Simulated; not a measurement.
Molecular dynamics, with input and output: Si$_{2}$NH$_{7}$F$_{2}$ (part 4 of 4)

Si$_{2}$NH$_{7}$F$_{2}$; UHF/STO-3G. It belongs to a series of runs on one base structure; here: dynamics from the start.

Geometry of the input (Å):
```
Si -0.6641  0.8856  0.5656
Si 0.6687  -1.3326  0.7353
F  -2.1445  0.7369  -0.0535
F  -0.1855  2.4172  0.3686
H  -1.0137  1.0095  1.9812
H  0.4858  -0.5295  -0.9515
N  0.0072  0.6160  -1.4362
H  0.8365  -1.4526  2.1801
H  -0.0996  -2.5183  0.3272
H  2.0391  -1.5592  0.2210
H  0.7562  1.2139  -1.7692
H  -0.6862  0.5130  -2.1687
```

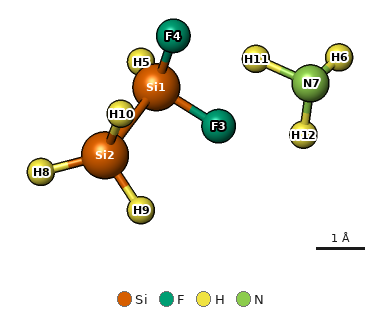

Fig. 1: The geometry at step 126 of the log (ball-and-stick view, seen at a tilt; atoms are numbered from 1 in the order of the input).

## Trajectory as extended XYZ, continued
```
12
Properties=species:S:1:pos:R:3:forces:R:3 step=97 time_fs=48.5 energy=-22450.52828 temperature=2463.6
Si   -0.8276    0.7929    1.1422    1.5869   1.3529  -7.0523
Si    0.4736   -1.0348    0.9564    4.5817   1.1932   0.9111
F    -1.8492    0.4132   -0.2029    0.9731   1.1368   2.8243
F     0.1806    1.9302    0.2844   -2.2483  -1.5633   2.0700
H    -1.4602    1.4181    2.2408   -0.2049  -0.1750   0.3690
H    -0.2420    1.3908   -3.3875   -2.0872   3.5548  -6.2811
N    -0.0206    1.0287   -2.5702    3.5967  -3.4811   6.6264
H     0.7150   -1.4359    2.2755    0.2305  -0.5999   0.6803
H    -0.1999   -2.0136    0.3380   -1.6999  -2.0336  -1.3095
H     1.8891   -1.0149    0.2804   -3.1558   0.6808   1.3043
H     0.2741    1.6604   -1.8379    0.2506   1.0196  -0.3203
H    -0.7464    0.5024   -2.1538   -1.8234  -1.0853   0.1779
12
Properties=species:S:1:pos:R:3:forces:R:3 step=101 time_fs=50.5 energy=-22449.79671 temperature=1923.5
Si   -0.8454    0.8031    1.1557    2.3002   0.7399  -7.3586
Si    0.4812   -1.0434    0.9684    3.4736   2.0666   1.0555
F    -1.8382    0.4090   -0.2006    0.8420   1.1503   2.7137
F     0.1914    1.9104    0.2904   -2.2978  -1.5347   1.9899
H    -1.4877    1.4988    2.1872   -0.4216  -0.0770   0.7844
H    -0.4003    1.5630   -3.4877    1.1383  -0.9463   3.3068
N    -0.0147    1.0422   -2.6157    2.2786  -1.0439 -11.7556
H     0.7359   -1.4560    2.2635    0.3063  -0.7330   1.2146
H    -0.1830   -2.0174    0.3455   -1.7855  -2.2027  -1.4867
H     1.8511   -0.9666    0.3143   -2.3654   0.5643   0.8679
H     0.1944    1.5380   -1.8883    3.3057   7.2383   6.5730
H    -0.6893    0.5673   -2.2121   -6.7744  -5.2217   2.0952
12
Properties=species:S:1:pos:R:3:forces:R:3 step=105 time_fs=52.5 energy=-22450.68451 temperature=2591.1
Si   -0.8601    0.8145    1.1592    2.3517   0.4994  -6.3152
Si    0.4932   -1.0496    0.9819   -1.7781  -0.7158   1.9001
F    -1.8256    0.4071   -0.1928    0.5400   1.0839   2.3908
F     0.1976    1.8874    0.3005   -2.1384  -1.2523   1.7618
H    -1.5296    1.5748    2.1606   -0.0884  -0.4838   0.3064
H    -0.5248    1.7119   -3.4926    2.0595  -2.2781   4.2901
N    -0.0038    1.0530   -2.6842   -3.7243   1.2176   1.4272
H     0.7676   -1.5025    2.2931    0.1050  -0.3450   0.2603
H    -0.2278   -2.0960    0.3024    0.1671   0.4990   0.1941
H     1.7303   -0.8960    0.3778    0.8742   0.6922  -0.7411
H     0.2128    1.6344   -1.7631   -0.4447  -0.4158  -3.2665
H    -0.8360    0.4756   -2.2156    2.0764   1.4987  -2.2082
12
Properties=species:S:1:pos:R:3:forces:R:3 step=109 time_fs=54.5 energy=-22449.74276 temperature=1880.5
Si   -0.8716    0.8265    1.1541    2.1735   0.2487  -4.6790
Si    0.5028   -1.0567    0.9981   -5.6980  -2.7878   3.3302
F    -1.8119    0.4074   -0.1802    0.0884   0.9559   1.8191
F     0.1995    1.8620    0.3141   -1.7991  -0.7648   1.4410
H    -1.5745    1.6321    2.1455    0.3609  -0.9658  -0.2989
H    -0.5753    1.7800   -3.3444    1.1147  -1.1671   1.2113
N    -0.0020    1.0667   -2.7511   -4.5526   1.3911   6.6536
H     0.8033   -1.5618    2.3322   -0.1025   0.1778  -0.8938
H    -0.2689   -2.1598    0.2640    1.3952   2.0475   1.1810
H     1.6427   -0.7975    0.4128    3.5949   1.0917  -2.1263
H     0.2257    1.7337   -1.7325   -1.1203  -3.3011  -5.2876
H    -0.9267    0.4225   -2.2893    4.5449   3.0738  -2.3506
12
Properties=species:S:1:pos:R:3:forces:R:3 step=114 time_fs=57.0 energy=-22451.10936 temperature=2911.2
Si   -0.8818    0.8418    1.1389    2.2859  -0.7305  -2.6813
Si    0.5053   -1.0704    1.0241   -1.9090  -0.7400   1.4580
F    -1.7947    0.4105   -0.1595   -0.6483   0.6921   0.7173
F     0.1968    1.8282    0.3351   -1.1248   0.0610   0.8939
H    -1.6118    1.6530    2.1117    0.4461  -0.9504  -0.3581
H    -0.5988    1.8279   -3.1180   -1.6224   2.1434  -3.2930
N    -0.0151    1.0882   -2.8104    0.0019   0.8164   2.7600
H     0.8430   -1.6264    2.3351   -0.0874   0.3850  -1.0185
H    -0.2492   -2.1360    0.2755    1.2138   1.5608   0.8630
H     1.6903   -0.6253    0.3615   -0.1699  -0.2641  -0.0269
H     0.1921    1.6886   -1.9504    0.8081  -2.3297   0.0351
H    -0.8166    0.5012   -2.4923    0.8062  -0.6440   0.6505
12
Properties=species:S:1:pos:R:3:forces:R:3 step=118 time_fs=59.0 energy=-22449.73453 temperature=1886.6
Si   -0.8863    0.8530    1.1225    2.6343  -2.0901  -1.3062
Si    0.5037   -1.0826    1.0476    1.4354   3.3302   0.4018
F    -1.7824    0.4146   -0.1411   -1.3498   0.3650  -0.3634
F     0.1920    1.8012    0.3540   -0.3143   0.9242   0.2746
H    -1.6236    1.6298    2.0706    0.0754  -0.3976   0.1972
H    -0.6647    1.9288   -3.0534    0.4859  -0.9616  -2.4104
N    -0.0270    1.1091   -2.8512    1.0639   4.6510 -10.9908
H     0.8715   -1.6631    2.2959    0.1607   0.0761  -0.0482
H    -0.1836   -2.0521    0.3198   -0.2571  -0.6230  -0.6972
H     1.7396   -0.4936    0.3095   -2.3762  -1.5804   1.4218
H     0.2027    1.5683   -2.1146    4.5205   3.1639  10.4723
H    -0.6999    0.5333   -2.6349   -6.0788  -6.8577   3.0483
12
Properties=species:S:1:pos:R:3:forces:R:3 step=122 time_fs=61.0 energy=-22450.85461 temperature=2717.5
Si   -0.8873    0.8613    1.1042    2.7777  -3.4768   0.1572
Si    0.5038   -1.0903    1.0717    2.3967   6.1641   0.4276
F    -1.7727    0.4193   -0.1235   -2.0889  -0.0337  -1.4816
F     0.1866    1.7761    0.3735    0.7135   1.9143  -0.4458
H    -1.6326    1.5915    2.0372   -0.3278   0.1963   0.7999
H    -0.7163    1.9996   -3.0778    1.6552  -2.5543  -0.3038
N    -0.0376    1.1416   -2.9136   -2.6314   2.8895   1.3324
H     0.9062   -1.6972    2.2551    0.4370  -0.3261   0.9471
H    -0.1276   -1.9917    0.3372   -1.5273  -2.4788  -2.1602
H     1.7044   -0.4196    0.3084   -2.3696  -1.9741   1.6461
H     0.3476    1.5152   -1.9791   -0.5313  -1.7408  -1.1534
H    -0.7501    0.3670   -2.6818    1.4962   1.4203   0.2344
12
Properties=species:S:1:pos:R:3:forces:R:3 step=126 time_fs=63.0 energy=-22449.70787 temperature=1849.1
Si   -0.8845    0.8649    1.0862    2.1578  -4.2669   2.2024
Si    0.5068   -1.0901    1.0964   -0.4294   3.7169   0.0353
F    -1.7673    0.4241   -0.1089   -2.7494  -0.3932  -2.4968
F     0.1827    1.7549    0.3920    1.8012   2.8949  -1.1445
H    -1.6525    1.5590    2.0323   -0.2042   0.2689   0.7194
H    -0.7136    1.9844   -3.1181   -0.1131  -0.3579   0.5586
N    -0.0539    1.1811   -2.9751    0.1764  -3.5613   6.8059
H     0.9564   -1.7421    2.2467    0.3112  -0.1772   0.7653
H    -0.1218   -2.0143    0.2817   -0.4579  -0.9167  -0.7879
H     1.5842   -0.4176    0.3666   -0.4152  -1.1573   0.6124
H     0.4850    1.4196   -1.8528   -3.4213  -1.1874  -6.1662
H    -0.7681    0.2333   -2.7135    3.3440   5.1372  -1.1039
12
Properties=species:S:1:pos:R:3:forces:R:3 step=130 time_fs=65.0 energy=-22449.96577 temperature=2044.7
Si   -0.8789    0.8628    1.0712    0.9857  -4.4048   4.3370
Si    0.5091   -1.0851    1.1213   -4.7236  -1.2086   1.0971
F    -1.7675    0.4280   -0.0993   -3.1623  -0.6253  -3.1902
F     0.1824    1.7395    0.4083    2.6620   3.6439  -1.6522
H    -1.6788    1.5355    2.0530    0.3738  -0.0790   0.0481
H    -0.7164    1.9573   -3.1391   -1.8458   2.0044   0.7448
N    -0.0695    1.2114   -3.0189    3.5674  -6.3448   6.1966
H     1.0173   -1.7921    2.2651   -0.2022   0.4643  -0.1986
H    -0.1333   -2.0711    0.1977    0.8451   1.1645   1.2576
H     1.4542   -0.4552    0.4434    3.2303   1.0159  -1.7591
H     0.4994    1.2813   -1.9483   -3.2751   0.7498  -5.5958
H    -0.6671    0.2826   -2.7844    1.5447   3.6196  -1.2853
12
Properties=species:S:1:pos:R:3:forces:R:3 step=134 time_fs=67.0 energy=-22449.83804 temperature=1930.2
Si   -0.8718    0.8546    1.0621    0.1167  -4.2825   5.3824
Si    0.5053   -1.0814    1.1475   -4.6847  -2.5774   0.8418
F    -1.7740    0.4307   -0.0961   -3.1818  -0.6720  -3.3516
F     0.1874    1.7315    0.4212    3.0052   3.9547  -1.8352
H    -1.6913    1.5094    2.0762    0.7813  -0.3137  -0.4410
H    -0.7732    1.9890   -3.1308    0.8023  -0.3728   1.0054
N    -0.0765    1.2278   -3.0479    1.2426   5.1903  -5.2552
H     1.0707   -1.8251    2.2775   -0.6279   0.8799  -0.7008
H    -0.1159   -2.0880    0.1576    1.0758   1.7360   2.0074
H     1.4372   -0.4601    0.4600    3.5212   1.2608  -1.9340
H     0.4058    1.1720   -2.2314    3.2429   2.3624   4.7528
H    -0.5245    0.4390   -2.9004   -5.2936  -7.1657  -0.4720
12
Properties=species:S:1:pos:R:3:forces:R:3 step=138 time_fs=69.0 energy=-22450.55565 temperature=2473.8
Si   -0.8645    0.8405    1.0602    0.0261  -4.0409   4.7676
Si    0.4956   -1.0807    1.1746   -0.3047   0.2497  -1.5277
F    -1.7869    0.4321   -0.0996   -2.7719  -0.5384  -2.9179
F     0.1984    1.7314    0.4305    2.6903   3.7005  -1.6500
H    -1.6755    1.4723    2.0844    0.6770  -0.2011  -0.3140
H    -0.8074    2.0137   -3.0852    1.3565  -1.0261   1.0154
N    -0.0824    1.2545   -3.0903   -3.8237   1.6316  -6.8638
H     1.1012   -1.8262    2.2658   -0.6777   0.7226  -0.3227
H    -0.0600   -2.0428    0.1903    0.4101   0.8585   1.3295
H     1.5421   -0.4243    0.4116   -0.0480  -0.7604   0.6147
H     0.4363    1.1388   -2.3362    4.5436   1.3249   6.9140
H    -0.5456    0.3828   -3.0438   -2.0776  -1.9207  -1.0451
12
Properties=species:S:1:pos:R:3:forces:R:3 step=142 time_fs=71.0 energy=-22450.14512 temperature=2186.5
Si   -0.8571    0.8209    1.0647    0.5550  -3.6217   2.8515
Si    0.4854   -1.0797    1.1999    2.8993   3.5566  -1.8128
F    -1.8054    0.4324   -0.1090   -2.0190  -0.2750  -2.0435
F     0.2148    1.7387    0.4365    1.8371   2.9357  -1.1865
H    -1.6351    1.4284    2.0822    0.1390   0.1800   0.3411
H    -0.7991    2.0063   -3.0001   -0.7962   0.4036   1.1312
N    -0.0956    1.2857   -3.1502    2.5353  -6.7880   2.4649
H     1.1070   -1.8010    2.2437   -0.3537   0.1310   0.6821
H     0.0095   -1.9689    0.2691   -0.9180  -1.3267  -0.8025
H     1.6508   -0.4133    0.3822   -2.1431  -1.5917   1.9478
H     0.6135    1.1605   -2.2075   -4.1028   1.0505  -4.2191
H    -0.6530    0.2416   -3.2170    2.3669   5.3456   0.6457
12
Properties=species:S:1:pos:R:3:forces:R:3 step=146 time_fs=73.0 energy=-22449.84734 temperature=1961.2
Si   -0.8489    0.7963    1.0731    1.0079  -2.7552   0.7099
Si    0.4788   -1.0740    1.2228    3.7192   4.5143  -1.3692
F    -1.8279    0.4322   -0.1225   -1.0998   0.0329  -0.9619
F     0.2349    1.7520    0.4401    0.7376   1.8800  -0.5959
H    -1.5893    1.3911    2.0928   -0.3248   0.4539   0.8623
H    -0.8103    2.0043   -2.8757   -0.0383  -0.8039  -0.0167
N    -0.1035    1.3008   -3.2049    2.0262  -3.6286   3.7121
H     1.0991   -1.7704    2.2471   -0.1121  -0.3178   1.4584
H     0.0457   -1.9433    0.3196   -1.5933  -2.5344  -2.0024
H     1.6830   -0.4599    0.4233   -2.3375  -1.2841   1.8731
H     0.6574    1.2195   -2.2121   -4.6661  -0.2726  -5.3901
H    -0.6811    0.2831   -3.3678    2.6809   4.7155   1.7205
12
Properties=species:S:1:pos:R:3:forces:R:3 step=150 time_fs=75.0 energy=-22451.50589 temperature=3210.5
Si   -0.8395    0.7681    1.0826    0.7265  -1.1614  -0.5853
Si    0.4771   -1.0627    1.2437    1.5838   0.6082  -1.5811
F    -1.8527    0.4320   -0.1380   -0.1751   0.3021   0.1288
F     0.2565    1.7691    0.4424   -0.3360   0.7682  -0.0216
H    -1.5539    1.3696    2.1336   -0.2010   0.2264   0.5149
H    -0.8221    1.9729   -2.7557    1.1682  -1.7648  -2.2520
N    -0.1060    1.3072   -3.2495    0.0059   6.3534   3.1715
H     1.0848   -1.7497    2.3026   -0.4905  -0.0757   1.1196
H     0.0264   -2.0038    0.3045   -0.6566  -0.6109  -0.0475
H     1.6318   -0.5529    0.5321   -0.4524  -0.0651   0.4476
H     0.5346    1.2672   -2.4108   -0.3692  -1.8594  -1.4236
H    -0.6169    0.4856   -3.4588   -0.8037  -2.7211   0.5285
```

## Summary

```csv
quantity,value
outcome,finished
mean temperature over the second half,2374 K
trajectory,"150 steps, 75 fs"
ensemble,nve
temperature in the input,1000.0 K
time step,0.5 fs
potential energy (last step),−22451.5059 eV
mean-field energy (last step),−22451.5059 eV
largest force (length of the vector) (last step),7.101 eV/Å
wall time,4.2 min
peak memory,0.11 GiB
```

So short a trajectory is not equilibrated.

Hardware: one thread of Arm Neoverse N1. The host was shared with other jobs. The program was a development build.
